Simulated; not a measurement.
Run report: Ga$_{2}$P$_{3}$, single-point calculation

Ga$_{2}$P$_{3}$ (P-3m1, 5 atoms in the cell), computed with DFT PBE, scalar-relativistic, plane waves, PAW, no spin polarisation.

The structure was built on a prototype by a generator; it need not be a known phase. It belongs to a series of runs on one base structure; here: A-type sesquioxide type (P-3m1, No. 164). Figures and captions count atoms from 1; the log counts them from 0 in places.

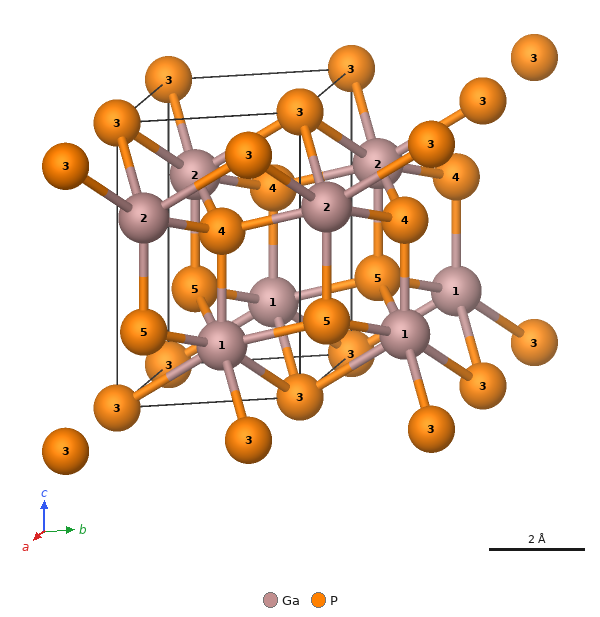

Figure 1. The structure as given in the input (ball-and-stick view of the cell of the calculation, repeated 2 × 2 × 1, seen slightly off an axis; atoms are numbered from 1 in the order of the input). Near neighbours in the crystal (not all of them lie inside the picture): Ga has 7 P at 2.40 to 2.75 Å; P has 6 Ga at 2.75 Å; P has 4 Ga at 2.40 to 2.48 Å.

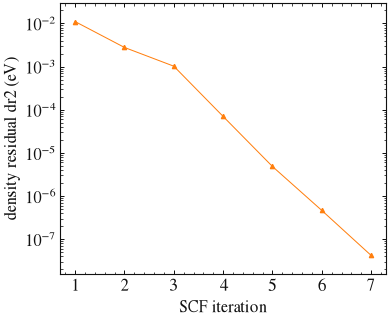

Figure 2. Convergence of the self-consistent field: density residual dr2 against the SCF iteration. The residual falls at every step.

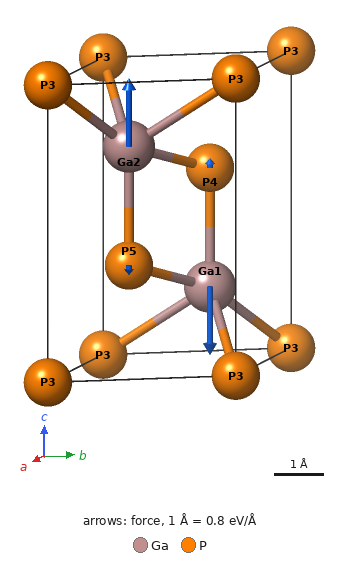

Figure 3. Forces on the atoms as blue arrows (ball-and-stick view of the cell of the calculation, seen slightly off an axis; atoms are numbered from 1 in the order of the input). The largest act on Ga1, Ga2 (1.15 eV/Å). The geometry is not a stationary point of this energy.

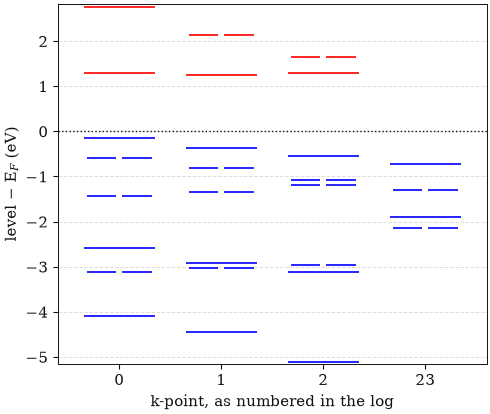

Figure 4. Kohn–Sham levels near the Fermi level (dotted) at the few k-points that the log prints; levels within 0.02 eV of each other stand side by side. The system is metallic on the full mesh.

The input and output of the run follow.

### Input file
```yaml
crystal:
  lattice:
    - [3.979531122, 0.0, 0.0]
    - [-1.989765561, 3.4463750468, 0.0]
    - [0.0, 0.0, 6.1915040046]
  atoms:
    - { symbol: Ga, position: [0.3333333333, 0.6666666667, 0.245] }
    - { symbol: Ga, position: [0.6666666667, 0.3333333333, 0.755] }
    - { symbol: P, position: [0.0, 0.0, 0.0] }
    - { symbol: P, position: [0.3333333333, 0.6666666667, 0.645] }
    - { symbol: P, position: [0.6666666667, 0.3333333333, 0.355] }
basis:
  ecutwfc: 420
kpoints:
  mp_grid: { grid: [6, 6, 4] }
hamiltonian:
  xc: pbe
scf:
  occupations: { method: gaussian, width: 0.1 }
  lower_state_search: "off"
output:
  forces: true
  stress: true
  eigenvalues: true
```

Launched with:
```bash
dft run input.yaml --threads 1 --pin off --max-ram 2560MiB --backend cpu --events-out ev --progress --plain --runs-dir out
```

### What the program printed
```
Engine: dft, aarch64-unknown-linux-gnu
Pseudopotentials: kind: paw
Pseudopotential: Ga, paw, valence charge 13, recommended cutoff 420 eV (normal), Ga.paw
Pseudopotential: P, paw, valence charge 5, recommended cutoff 420 eV (normal), P.paw
Functional definition: PBE
  parameter kappa = 0.804
  parameter beta = 0.06672455060314922
  exchange = pbe_x(kappa = kappa, mu = beta*pi^2/3)
  correlation = pbe_c(beta = beta)
Crystal: 5 atoms, lattice volume = 84.916 Å³
Basis set: ecut = 420 eV, 1701 PW (Γ), exchange–correlation on 54×54×90 points (8 copies of the dense FFT grid, shifted against one another)
Bands: 26, of which v1, the nominal top of the filled ones, is band 21 counted from 1 (20 counted from 0)
Symmetry: 12 space group operations
Space group: P-3m1 (ITA 164), of the structure as read, at distance tolerance 4.4e-5 Å
k-points: 24 of 144
Non-local potential: Ga, projectors of the file, l = 0: 2, l = 1: 2, l = 2: 3, l = 3: 1
Non-local potential: P, projectors of the file, l = 0: 2, l = 1: 2, l = 2: 2
PAW form: soft (Blöchl's): semilocal exchange-correlation on the pseudo side does not see the compensation charge
PAW one-centre angular grid: Ga, 590 points (default); XC on 64 Gauss nodes
PAW one-centre angular grid: P, 110 points (default); XC on 64 Gauss nodes
Initial density: superposition of atomic densities (neutral atoms: chi_scale 0, normalization atom), corrected by the library's trained network
Initial wavefunctions: pseudopotential atomic-orbital guess
Functional: x = pbe(κ = 0.804, μ = 0.2195149727645171), c = pbe(β = 0.06672455060314922)
SCF iter   1: F=—  HF=-9830.912393 eV  |F-HF|=—  |Δ(HF+E_count)|=         —  Δρ=2.84e-3  dr2=1.10e-2  ethr=1.77e-3  ⟨swp⟩=7.2  Hψ=3090  notcnv=0
preconditioner: auto → Kerker (q_TF=auto, 2.417 Å⁻¹)  [metal: Δε(μ)=0.063 eV  Ē_g=12.900 eV  σ=0.100 eV  W_gap=0.32  n_scr=22 (ndim 8)  ℏωp=25.8 eV  f_vac=0.004  D(μ)=2.86/eV (n_scr^D=22)]
SCF iter   2: F=—  HF=-9830.907738 eV  |F-HF|=—  |Δ(HF+E_count)|=   4.66e-3  Δρ=1.71e-3  dr2=2.77e-3  ethr=2.68e-5  ⟨swp⟩=2.1  Hψ=1281  notcnv=0
SCF iter   3: F=—  HF=-9830.907264 eV  |F-HF|=—  |Δ(HF+E_count)|=   4.74e-4  Δρ=8.86e-4  dr2=1.02e-3  ethr=6.76e-6  ⟨swp⟩=2.0  Hψ=889  notcnv=0
SCF iter   4: F=—  HF=-9830.907072 eV  |F-HF|=—  |Δ(HF+E_count)|=   1.92e-4  Δρ=3.27e-4  dr2=7.00e-5  ethr=2.49e-6  ⟨swp⟩=2.9  Hψ=1108  notcnv=0
SCF iter   5: F=—  HF=-9830.907048 eV  |F-HF|=—  |Δ(HF+E_count)|=   2.33e-5  Δρ=7.91e-5  dr2=4.85e-6  ethr=1.71e-7  ⟨swp⟩=2.0  Hψ=1097  notcnv=0
SCF iter   6: F=—  HF=-9830.907051 eV  |F-HF|=—  |Δ(HF+E_count)|=   2.34e-6  Δρ=2.46e-5  dr2=4.66e-7  ethr=1.18e-8  ⟨swp⟩=2.3  Hψ=945  notcnv=0
SCF iter   7: F=-9830.907051 eV  HF=-9830.907051 eV  |F-HF|=2.59e-8  |Δ(HF+E_count)|=   2.96e-8  Δρ=7.22e-6  dr2=4.23e-8  ethr=2.44e-10  ⟨swp⟩=8.7  Hψ=3085  notcnv=0
SCF 1 converged in 7 iterations: F = -9830.907051 eV  dr2 = 4.23e-8
  greatest PAW one-centre occupation: 0.994 electrons in one spin orbital (limit 2), on the Ga atom at site 1 (counted from 0), in its partial waves of l = 2
SCF converged after 7 iterations
Free energy (F): -9830.907051 eV
Harris-Foulkes:  -9830.907051 eV  (|F-HF|=2.59e-8)
Internal energy: -9830.893256 eV  (E = F + TS)
E sigma→0 (E₀):  -9830.900153 eV
Entropy (-TS):   -0.013795 eV (-2.759 meV/atom)
Fermi energy:    9.700795 eV
--- Per-component energies (eV) ---
  E_band       = -26.188815
  E_kinetic    = 442.690379
  E_local      = -4206.621047  (includes V_loc(G=0)·N_el)
  E_nonlocal   = 952.808733
  E_hartree    = 1964.538210
  E_xc         = -322.454386
  E_vxc        = -298.345203  (∫ρ·V_xc dr)
  E_paw        = -5686.217162  (= ΣΔE_a)
  E_vpaw       = -845.812512  (= ΣTr[D̂ρ^β])
  E_aug_tail   = -0.000215  (compensation charges beyond the density's cutoff)
  E_ewald      = -2975.637768
  E_smearing   = -0.013795  (= −TS)
  E_closure    = -0.000000  (closes the sum)
  Σ components = -9830.907051   (vs F -9830.907051, Δ=0.00e0)
--- Forces (eV/Å), atoms counted from 1 ---
  atom   1  Ga    -0.00000000     0.00000000    -1.14524466
  atom   2  Ga     0.00000000    -0.00000000     1.14524466
  atom   3  P     -0.00000000    -0.00000000     0.00000000
  atom   4  P      0.00000000     0.00000000     0.16313931
  atom   5  P      0.00000000    -0.00000000    -0.16313931
  max |Σ_I F_I| component: 1.05e-30 eV/Å
--- Stress (GPa, compression-positive) ---
        7.226355       0.000000       0.000000
        0.000000       7.226355      -0.000000
        0.000000       0.000000      10.445365
  P = ⅓ Tr σ = 8.2994 GPa (82.994 kbar)
--- Band table (eV; the first three rows and the last of 24) ---
  k-point 0: bands = ["-5.4820", "-5.4053", "-5.4053", "-5.4013", "-5.3948", "-5.3948", "-5.3206", "-5.3206", "-5.3006", "-5.3006", "-4.6689", "-1.1164", "-0.9316", "5.6144", "6.5910", "6.5910", "7.1234", "8.2772", "8.2772", "9.1109", "9.1109", "9.5535", "10.9947", "12.4588", "13.0892", "13.0892"]
  k-point 1: bands = ["-5.4760", "-5.4143", "-5.4143", "-5.4069", "-5.3858", "-5.3858", "-5.3201", "-5.3201", "-5.3012", "-5.3012", "-4.4887", "-2.4105", "0.5982", "5.2574", "6.6649", "6.6649", "6.7766", "8.3621", "8.3621", "8.8909", "8.8909", "9.3251", "10.9500", "11.8438", "11.8438", "13.0016"]
  k-point 2: bands = ["-5.4686", "-5.4194", "-5.4194", "-5.4141", "-5.3809", "-5.3809", "-5.3189", "-5.3189", "-5.3021", "-5.3021", "-4.1972", "-3.1152", "1.6185", "4.5898", "6.5754", "6.7492", "6.7492", "8.5017", "8.5017", "8.6272", "8.6272", "9.1618", "10.9840", "11.3531", "11.3531", "12.5703"]
  k-point 23: bands = ["-5.4956", "-5.4956", "-5.4096", "-5.3872", "-5.3637", "-5.3637", "-5.3152", "-5.3152", "-5.3128", "-5.3079", "-1.3593", "-1.3593", "-0.4351", "1.7181", "1.7181", "3.2641", "7.5635", "7.5635", "7.8050", "8.4023", "8.4023", "8.9797", "12.6530", "12.6530", "14.3727", "14.3727"]
```

### Summary

```tsv
quantity	value
outcome	converged
space group (tolerance 0.01 Å)	P-3m1 (164)
electrons treated	41
free energy	−9830.9071 eV
Fermi energy	9.701 eV
gap on the k-point mesh	none (metallic)
pressure	8.30 GPa
largest force (length of the vector)	1.145 eV/Å
hardware	1 thread of Arm Neoverse N1, 54 GiB of memory available, shared host
wall time	6.8 s
peak memory	0.34 GiB
```

### Remarks

The cell is under a pressure of 8.3 GPa at this level, so it is not at its equilibrium volume.
